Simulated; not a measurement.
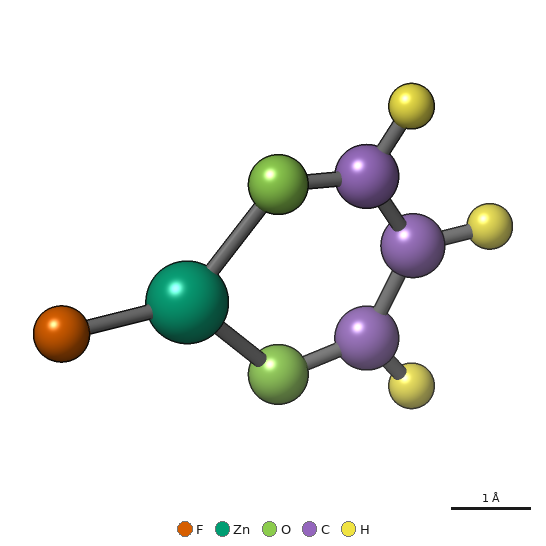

Starting geometry of the run.

Input:

```yaml
crystal:
  periodic: [false, false, false]
  atoms:
    - {symbol: F, position_ang: [2.107883, -2.592434, 1.675775]}
    - {symbol: Zn, position_ang: [1.112158, -1.365437, 0.881409]}
    - {symbol: O, position_ang: [-0.545298, -1.499394, -0.104586]}
    - {symbol: C, position_ang: [-1.107497, -0.483235, -0.603605]}
    - {symbol: C, position_ang: [-0.676547, 0.838960, -0.546590]}
    - {symbol: C, position_ang: [0.484838, 1.260758, 0.094057]}
    - {symbol: O, position_ang: [1.324806, 0.548782, 0.714716]}
    - {symbol: H, position_ang: [-2.043079, -0.682468, -1.141099]}
    - {symbol: H, position_ang: [-1.285323, 1.589257, -1.032689]}
    - {symbol: H, position_ang: [0.711160, 2.334011, 0.065512]}
basis:
  gaussian: {orbitals: "6-31G*"}
hamiltonian: {xc: {name: BLYP}}
md: {timestep: 0.5 fs, n_steps: 20, ensemble: nvt_nose_hoover, temperature: 700, initial_velocities: maxwell_boltzmann, seed: 124}
```

It was started with:

```sh
dft run in.yaml --threads 4 --pin off --events-out ev --progress --plain --max-ram 11315MiB
```

Output (its end):

```
mean field -58383.20772450 eV, -2145.5433103159 hartree, gradient 2.1e-5 eV, S^2 0.000000; 1 other end points of the search recorded, 0 dependent functions left out
the calculation of the forces begins
reference -58383.20807657 eV, -2145.5433232542 hartree; 38, 38 occupied and 94, 94 virtual orbitals, 1401 factors
md step    20: t =    10.00 fs  T =   419.8 K  F+E_penalty+E_count = -58383.20772450 eV  E_kin = 0.434071 eV  conserved = -58382.77430422 eV  (34 SCF iters)
Total energy: -58383.20807657 eV, -2145.5433232542 hartree
Atom 0 at     2.024045    -2.591311     1.722611 Å, force    -0.193932     0.239325    -0.229964 eV/Å
Atom 1 at     1.137356    -1.332800     0.848706 Å, force     0.140776    -0.914962     0.301032 eV/Å
Atom 2 at    -0.559644    -1.513348    -0.063215 Å, force    -0.433643    -0.070860    -0.821559 eV/Å
Atom 3 at    -1.147978    -0.521045    -0.671503 Å, force     0.854949    -0.376021     1.633823 eV/Å
Atom 4 at    -0.705202     0.809955    -0.511391 Å, force     0.573865    -0.035829    -0.848527 eV/Å
Atom 5 at     0.480906     1.240202     0.126538 Å, force    -0.379143    -2.056906     1.572256 eV/Å
Atom 6 at     1.411709     0.501599     0.725018 Å, force    -0.870135     1.616359    -1.018667 eV/Å
Atom 7 at    -2.114627    -0.761746    -1.135964 Å, force    -0.034589     0.103412    -0.283282 eV/Å
Atom 8 at    -1.263485     1.607405    -0.979234 Å, force    -0.455522     0.274732    -0.145738 eV/Å
Atom 9 at     0.425672     2.268540     0.427789 Å, force     0.797373     1.220749    -0.159374 eV/Å
Dipole moment:    -0.620630     0.738748    -0.524881 e Å
```

Self-consistency was reached.

Time and hardware: the run behind this (10 atoms in its input) took 17 s on 4 threads of AMD EPYC 9R45. The host was shared, and the program was a development build.
